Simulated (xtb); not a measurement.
**Run report: AlH2S2Br, geometry relaxation (part 1 of 3)**

System: AlH2S2Br.
Method: GFN1-xTB (xtb 6.7.1).

The geometry comes from this level: PBE0-D4/def2-TZVP.

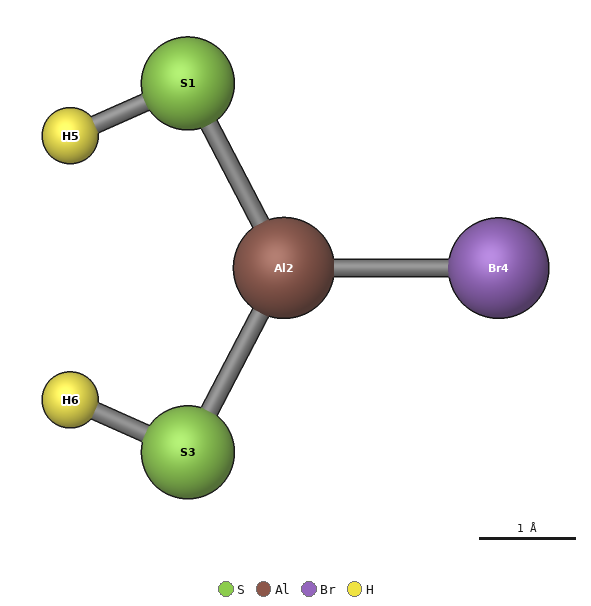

The input geometry (ball-and-stick view, seen on its broad side; atoms are numbered from 1 in the order of the input). Sticks mark near contacts. Bond lengths as drawn: Al–Br 2.24 Å, Al–S 2.17 Å and H–S 1.34 Å.

### Input (mol.xyz)
```
6

S     -0.446300     1.321800    -1.353700
Al     0.031500    -0.579100    -0.422600
S      0.439700    -0.861700     1.689800
Br     0.109300    -2.388600    -1.743400
H     -0.374900     2.001800    -0.196100
H      0.282900     0.441800     1.979900
```

### File xcontrol
```
$chrg 0
$spin 0
$end
```

Hardware: 1 thread of Arm Neoverse N1, 98 GiB of memory available, shared host.

Command:
```bash
xtb mol.xyz -I xcontrol --gfn1 --ohess vtight > mol.out
```

### Log
```
* xtb version 6.7.1
   ID    Z sym.   atoms
    1   16 S      1, 3
    2   13 Al     2
    3   35 Br     4
    4    1 H      5, 6

           -------------------------------------------------
          |                Calculation Setup                |
           -------------------------------------------------

          program call               : xtb mol.xyz -I xcontrol --gfn1 --ohess vtight
          coordinate file            : mol.xyz
          omp threads                :                     1

########################################################################
[WARNING] Please study the warnings concerning your input carefully
-1- prog_main_parseArguments: The use of '--gfn1' is discouraged, please use '--gfn 1' next time
########################################################################

           -------------------------------------------------
          |                 G F N 1 - x T B                 |
           -------------------------------------------------

      * Hamiltonian:
        H0-scaling (s, p, d)           1.850000    2.250000    2.000000
        zeta-weighting                 0.000000
      * Dispersion:
        s8                             2.400000
        a1                             0.630000
        a2                             5.000000
        s9                             0.000000
      * Repulsion:
        kExp                           1.500000
        rExp                           1.000000
      * Coulomb:
        alpha                          2.000000
        third order                    atomic
        anisotropic                    false
      * Halogen bond correction:
        rad-scale                      1.300000
        damping                        0.440000

          ...................................................
          :                      SETUP                      :
          :.................................................:
          :  # basis functions                  44          :
          :  # atomic orbitals                  40          :
          :  # shells                           16          :
          :  # electrons                        24          :
          :  # halogen bonds                     2          :
          :  max. iterations                   250          :
          :  Hamiltonian                  GFN1-xTB          :
          :  restarted?                      false          :
          :  GBSA solvation                  false          :
          :  PC potential                    false          :
          :  electronic temp.          300.0000000     K    :
          :  accuracy                    1.0000000          :
          :  -> integral cutoff          0.2500000E+02      :
          :  -> integral neglect         0.1000000E-07      :
          :  -> SCF convergence          0.1000000E-05 Eh   :
          :  -> wf. convergence          0.2000000E-04 e    :
          :  Broyden damping             0.4000000          :
          :  net charge                          0          :
          :  unpaired electrons                  0          :
          ...................................................

 iter      E             dE          RMSdq      gap      omega  full diag
   1    -13.8178743 -0.138179E+02  0.468E+00    4.09       0.0  T
   2    -13.8533533 -0.354790E-01  0.297E+00    4.58       1.0  T
   3    -13.8674526 -0.140993E-01  0.168E+00    4.67       1.0  T
   4    -13.8697477 -0.229512E-02  0.150E-01    4.71       1.0  T
   5    -13.8698508 -0.103062E-03  0.242E-02    4.73       1.7  T
   6    -13.8698558 -0.498642E-05  0.108E-02    4.74       3.8  T
   7    -13.8698568 -0.982733E-06  0.197E-03    4.73      20.7  T
   8    -13.8698568 -0.372129E-07  0.298E-04    4.73     137.0  T
   9    -13.8698568 -0.487770E-09  0.573E-06    4.73    7129.1  T
  10    -13.8698568 -0.257572E-12  0.236E-06    4.73   17333.9  T

   *** convergence criteria satisfied after 10 iterations ***

         #    Occupation            Energy/Eh            Energy/eV
      -------------------------------------------------------------
         1        2.0000           -0.8652762             -23.5454
       ...           ...                  ...                  ...
         6        2.0000           -0.5170090             -14.0685
         7        2.0000           -0.4539446             -12.3525
         8        2.0000           -0.4507515             -12.2656
         9        2.0000           -0.4480167             -12.1912
        10        2.0000           -0.4317824             -11.7494
        11        2.0000           -0.4277321             -11.6392
        12        2.0000           -0.4248560             -11.5609 (HOMO)
        13                         -0.2508545              -6.8261 (LUMO)
        14                         -0.1648611              -4.4861
        15                         -0.1371324              -3.7316
        16                         -0.1257828              -3.4227
        17                         -0.1090236              -2.9667
       ...                                ...                  ...
        40                          1.1247409              30.6058
      -------------------------------------------------------------
                  HL-Gap            0.1740015 Eh            4.7348 eV
             Fermi-level           -0.3378552 Eh           -9.1935 eV

 SCC (total)                   0 d,  0 h,  0 min,  0.013 sec
 SCC setup                      ...        0 min,  0.000 sec (  0.952%)
 Dispersion                     ...        0 min,  0.000 sec (  0.339%)
 classical contributions        ...        0 min,  0.000 sec (  0.089%)
 integral evaluation            ...        0 min,  0.003 sec ( 21.438%)
 iterations                     ...        0 min,  0.006 sec ( 41.793%)
 molecular gradient             ...        0 min,  0.005 sec ( 34.170%)
 printout                       ...        0 min,  0.000 sec (  1.088%)

         :::::::::::::::::::::::::::::::::::::::::::::::::::::
         ::                     SUMMARY                     ::
         :::::::::::::::::::::::::::::::::::::::::::::::::::::
         :: total energy             -13.819845686505 Eh    ::
         :: gradient norm              0.039185870867 Eh/a0 ::
         :: HOMO-LUMO gap              4.734822364847 eV    ::
         ::.................................................::
         :: SCC energy               -13.869856794677 Eh    ::
         :: -> electrostatic           0.011107594756 Eh    ::
         :: repulsion energy           0.052875086577 Eh    ::
         :: dispersion energy         -0.002863977992 Eh    ::
         :: halogen bond corr.        -0.000000000413 Eh    ::
         :: add. restraining           0.000000000000 Eh    ::
         :: total charge               0.000000000000 e     ::
         :::::::::::::::::::::::::::::::::::::::::::::::::::::

      -----------------------------------------------------------
     |                   =====================                   |
     |                        A N C O P T                        |
     |                   =====================                   |
     |               Approximate Normal Coordinate               |
     |                Rational Function Optimizer                |
      -----------------------------------------------------------

          ...................................................
          :                      SETUP                      :
          :.................................................:
          :   optimization level         verytight          :
          :   max. optcycles                   200          :
          :   ANC micro-cycles                  20          :
          :   degrees of freedom                12          :
          :.................................................:
          :   RF solver                   davidson          :
          :   write xtbopt.log                true          :
          :   linear?                        false          :
          :   energy convergence         0.1000000E-06 Eh   :
          :   grad. convergence          0.2000000E-03 Eh/α :
          :   maximum RF displ.          1.0000000          :
          :   Hlow (freq-cutoff)         0.1000000E-01      :
          :   Hmax (freq-cutoff)         5.0000000          :
          :   S6 in model hess.         20.0000000          :
          ...................................................

generating ANC from exact Hessian ...
Using Lindh-Hessian (1995)
 Shifting diagonal of input Hessian by    1.0390511878959825E-002
 Lowest  eigenvalues of input Hessian
    0.010000    0.010249    0.000000    0.000000    0.000000    0.000000
    0.000000    0.000000    0.010968    0.011581    0.012169    0.015229
    0.017635    0.098058    0.194980    0.252278    0.794319    0.795010
 Highest eigenvalues
    0.017635    0.098058    0.194980    0.252278    0.794319    0.795010

........................................................................
.............................. CYCLE    1 ..............................
........................................................................

 iter      E             dE          RMSdq      gap      omega  full diag
   1    -13.8698568 -0.138699E+02  0.274E-07    4.73       0.0  T
   2    -13.8698568  0.284217E-13  0.123E-07    4.73  100000.0  T
   3    -13.8698568 -0.177636E-13  0.949E-08    4.73  100000.0  T
     SCC iter.                  ...        0 min,  0.001 sec
     gradient                   ...        0 min,  0.005 sec
 * total energy  :   -13.8198457 Eh     change       -0.5861978E-13 Eh
   gradient norm :     0.0391859 Eh/α   predicted     0.0000000E+00 (-100.00%)
   displ. norm   :     0.2377893 α      lambda       -0.7059302E-02
   maximum displ.:     0.1708177 α      in ANC's #9, #7, #8, ...

........................................................................
.............................. CYCLE    2 ..............................
........................................................................

 iter      E             dE          RMSdq      gap      omega  full diag
   1    -13.8676096 -0.138676E+02  0.345E-01    4.72       0.0  T
   2    -13.8689289 -0.131931E-02  0.236E-01    4.58       1.0  T
   3    -13.8695233 -0.594422E-03  0.359E-02    4.66       1.1  T
   4    -13.8695238 -0.483070E-06  0.187E-02    4.66       2.2  T
   5    -13.8695246 -0.784249E-06  0.473E-03    4.66       8.6  T
   6    -13.8695246 -0.399205E-07  0.617E-04    4.66      66.2  T
   7    -13.8695247 -0.410576E-08  0.132E-05    4.66    3094.1  T
   8    -13.8695247 -0.118128E-11  0.508E-06    4.66    8041.8  T
     SCC iter.                  ...        0 min,  0.003 sec
     gradient                   ...        0 min,  0.005 sec
 * total energy  :   -13.8200656 Eh     change       -0.2199397E-03 Eh
   gradient norm :     0.0332223 Eh/α   predicted    -0.3729232E-02 (1595.57%)
   displ. norm   :     0.1085505 α      lambda       -0.2897895E-02
   maximum displ.:     0.0750399 α      in ANC's #9, #4, #8, ...

........................................................................
.............................. CYCLE    3 ..............................
........................................................................

 iter      E             dE          RMSdq      gap      omega  full diag
   1    -13.8726977 -0.138727E+02  0.199E-01    4.74       0.0  T
   2    -13.8730751 -0.377445E-03  0.119E-01    4.79       1.0  T
   3    -13.8732330 -0.157885E-03  0.196E-02    4.77       2.1  T
   4    -13.8732331 -0.949824E-07  0.100E-02    4.77       4.1  T
   5    -13.8732332 -0.289944E-07  0.835E-04    4.77      48.9  T
   6    -13.8732332 -0.417798E-08  0.118E-04    4.77     347.3  T
   7    -13.8732332 -0.143441E-09  0.380E-06    4.77   10742.5  T
     SCC iter.                  ...        0 min,  0.003 sec
     gradient                   ...        0 min,  0.005 sec
 * total energy  :   -13.8218111 Eh     change       -0.1745454E-02 Eh
   gradient norm :     0.0073138 Eh/α   predicted    -0.1466020E-02 ( -16.01%)
   displ. norm   :     0.0927689 α      lambda       -0.2160035E-03
   maximum displ.:     0.0779285 α      in ANC's #4, #7, #9, ...

........................................................................
.............................. CYCLE    4 ..............................
........................................................................
```

The xtb run behind this (6 atoms in its input) needed 0.49 s of wall time on one thread of Arm Neoverse N1. The machine was shared, so the time is rough.
